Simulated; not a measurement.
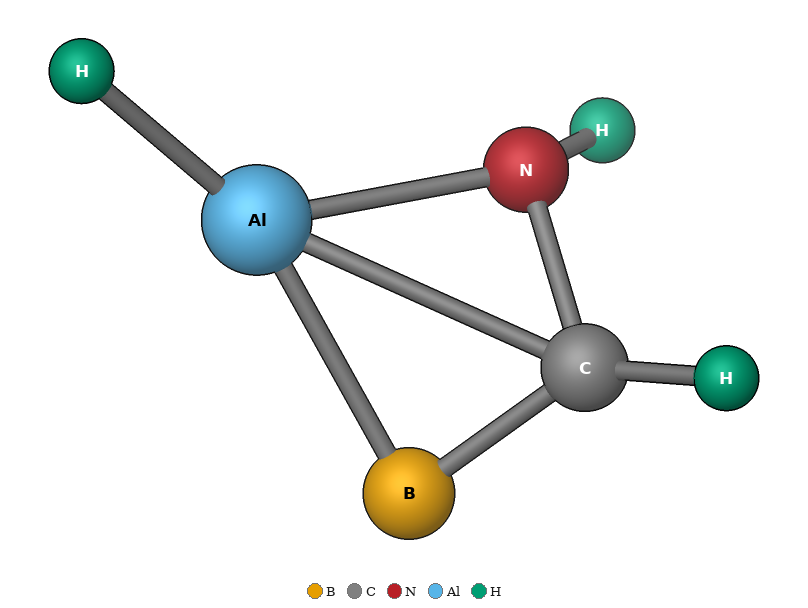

The geometry was computed by an optimisation with PBE0-D4/def2-TZVP. No frequency run is at hand to confirm it as a minimum. Properties computed with RKS PBE0-D4/def2-TZVP.

Estimate the dispersion correction.

Answer. −11.5 kJ/mol.

What is the dipole moment?

Answer. 1.66 D.

The PBE0-D4/def2-TZVP run behind this (7 atoms in its input) took 25 s (wall time) on 2 threads of Arm Neoverse V2. The host was shared, and the program was a development build.
